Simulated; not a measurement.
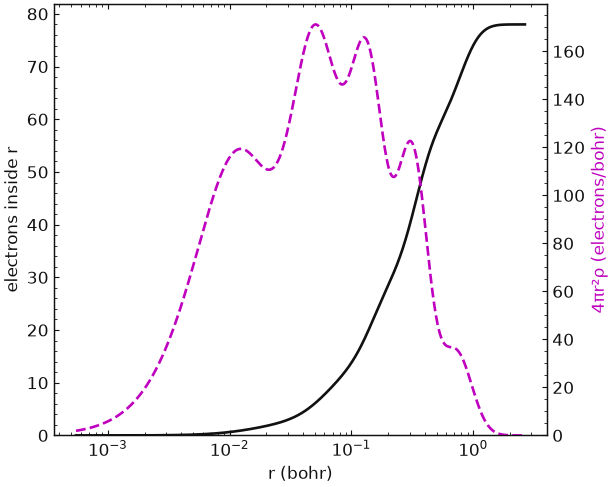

The uranium ion U¹⁴⁺; electrons: [Xe] 4f14 5d10. Method: non-relativistic Kohn-Sham, LDA (Slater exchange, Perdew-Wang correlation), spin-unpolarised, spherical densities, point nucleus; computed with the in-house radial solver.

```
Z 92
configuration [Xe] 4f14 5d10
relativity non-relativistic
functional lda,pw
spin unpolarised
nucleus point
```

The plot shows the number of electrons inside radius r (solid) and the radial density 4πr²ρ (dashed).

What does the plot show?

Answer. The count levels off at 78 electrons. Half of them lie within 0.293 bohr, 90 % within 0.844 bohr and 99 % within 1.30 bohr. The radial density has minima at 0.0210, 0.0838 and 0.222 bohr, where the count stands at 1.9, 11.4 and 30.9; these part the shells that the density resolves.

Cost: the run behind this took 0.14 s of wall time on one thread (processor not recorded).
